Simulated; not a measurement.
## Electronic structure of F2H9NO3Si2 in real space

The calculation's input:

```
crystal:
  periodic: [false, false, false]
  atoms:
    - {symbol: Si, position_ang: [-0.088618, 0.637555, 0.993838]}
    - {symbol: O, position_ang: [-0.193174, 0.072694, -0.770409]}
    - {symbol: Si, position_ang: [-1.072181, 0.756255, -1.998728]}
    - {symbol: F, position_ang: [-0.373704, 2.127907, 0.456520]}
    - {symbol: F, position_ang: [0.091070, 1.123753, 2.562395]}
    - {symbol: O, position_ang: [-1.302225, -0.436423, 1.320461]}
    - {symbol: H, position_ang: [1.328278, -1.314561, 0.354426]}
    - {symbol: N, position_ang: [1.577225, -0.052488, 0.948304]}
    - {symbol: H, position_ang: [0.224488, -1.092471, -0.751251]}
    - {symbol: O, position_ang: [0.861383, -2.012505, -0.397489]}
    - {symbol: H, position_ang: [-1.203249, -0.290514, -3.046079]}
    - {symbol: H, position_ang: [-0.352736, 1.923566, -2.563329]}
    - {symbol: H, position_ang: [-2.416052, 1.164007, -1.527400]}
    - {symbol: H, position_ang: [-1.560139, -0.392659, 2.244224]}
    - {symbol: H, position_ang: [2.035655, 0.005570, 1.848659]}
    - {symbol: H, position_ang: [2.170575, 0.399413, 0.261048]}
    - {symbol: H, position_ang: [0.273603, -2.619199, 0.064909]}
basis:
  gaussian: {orbitals: def2-TZVPP}
hamiltonian: {xc: pbe0, dispersion: d4}
output: {orbitals: {seedname: orbitals}}
```

Command:

```sh
dft run in.yaml --threads 2 --pin off --events-out ev --progress --plain --max-ram 32768MiB --backend cuda --devices 0, --max-vram 18GiB
```

A transition-state structure; geometry: PBE0-D4/def2-TZVP.

The calculation used an electronic-structure code, RKS PBE0-D4/def2-TZVPP.

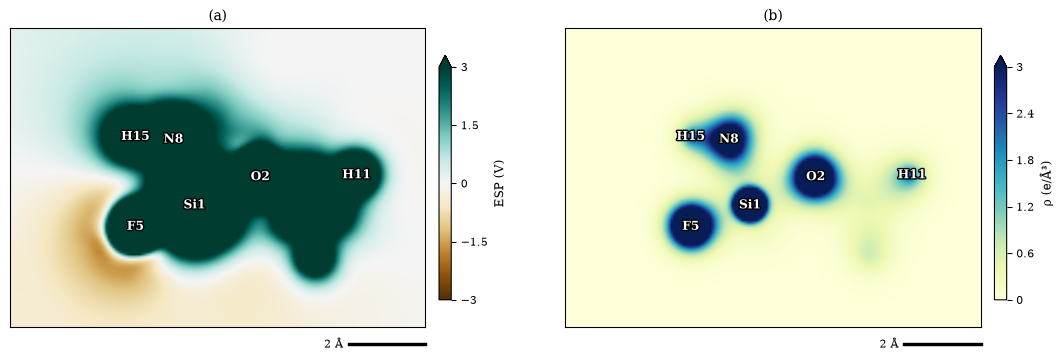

Figure 1. (a) electrostatic potential; (b) electron density on the plane of atoms O2, Si1 and N8.

Describe what can be read from this map.

Answer.
- The section cuts through Si, O, F, N and H sites.
- Si–N (1.80 Å): ρ at the midpoint is about 1 e/Å³.
- Si–F (1.65 Å): ρ at the midpoint is about 1 e/Å³.
- Si–O (1.86 Å): ρ at the midpoint is about 0.75 e/Å³.
- In this plane, outside the dense part of the molecule, the potential is most negative (−1.7 V) near F5.

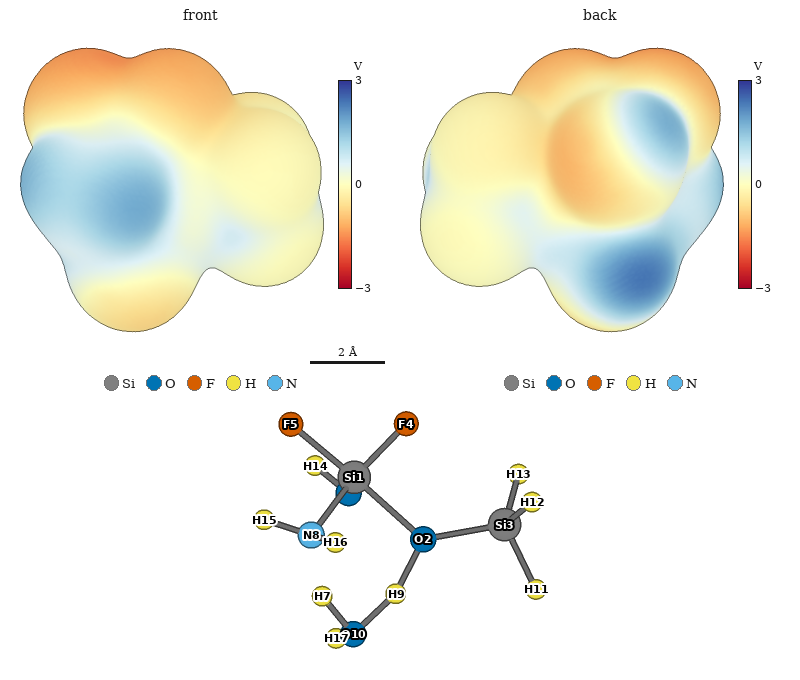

Figure 2. The electrostatic potential painted on the density surface at 0.001 e/bohr³, seen from the front and from behind; the colour scale runs from red (negative) to blue (positive). The bare structure is drawn below in the same view.

Which sites attract a positive test charge, and which a negative one?

Answer. A positive charge is drawn to the negative regions and a negative charge to the positive ones. The most negative region (about −1.4 V, or −32 kcal/mol for a unit charge) lies over F4 and F5, the most positive (about +2.3 V, or +53 kcal/mol for a unit charge) over H17.

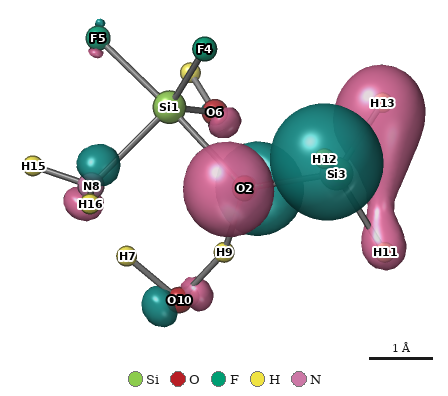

Figure 3. The HOMO at ±0.15 Å⁻³ᐟ² (teal and pink are the two phases), seen at a tilt.

What is the character of this orbital?

Answer. By Hirshfeld shares it lies mainly on O2 (about 30 %), Si3 (about 25 %), H12 (about 20 %) and H13 (about 10 %). Its energy is −8.84 eV.

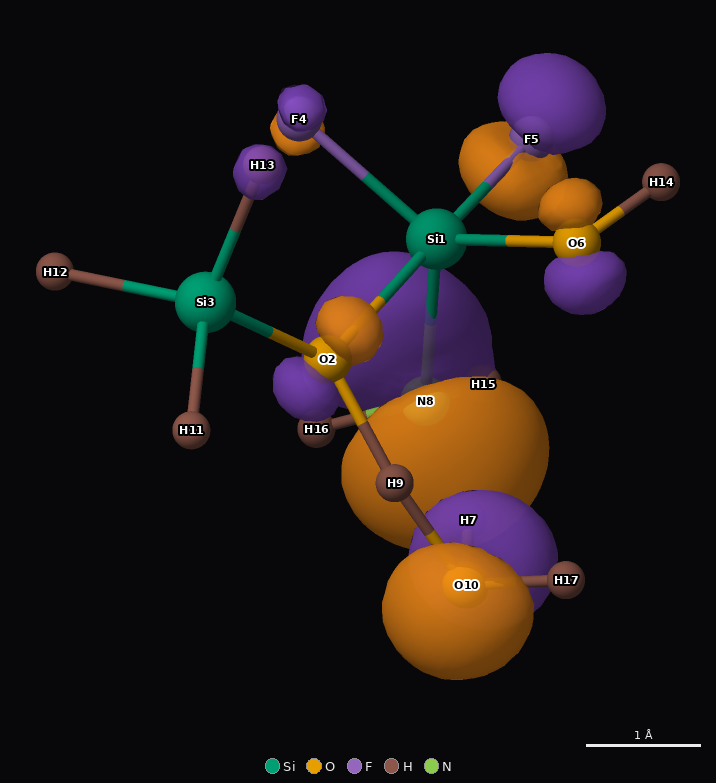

Figure 4. The HOMO−1 at ±0.15 Å⁻³ᐟ² (orange and purple are the two phases), seen at an oblique angle.

Where does this orbital lie, and at what energy?

Answer. By Hirshfeld shares it lies mainly on N8 (about 45 %), O10 (about 20 %) and F5 (about 10 %); largely a combination of lone pairs on N8, O10 and F5. Its energy is −8.95 eV.

Run time: a run of the PBE0-D4/def2-TZVPP calculation behind this (17 atoms in its input) took 10 s (wall time) on one NVIDIA H100 GPU, with 2 threads of AMD EPYC 7R13. The host and GPU were shared, so the time is rough. The program was a development build.
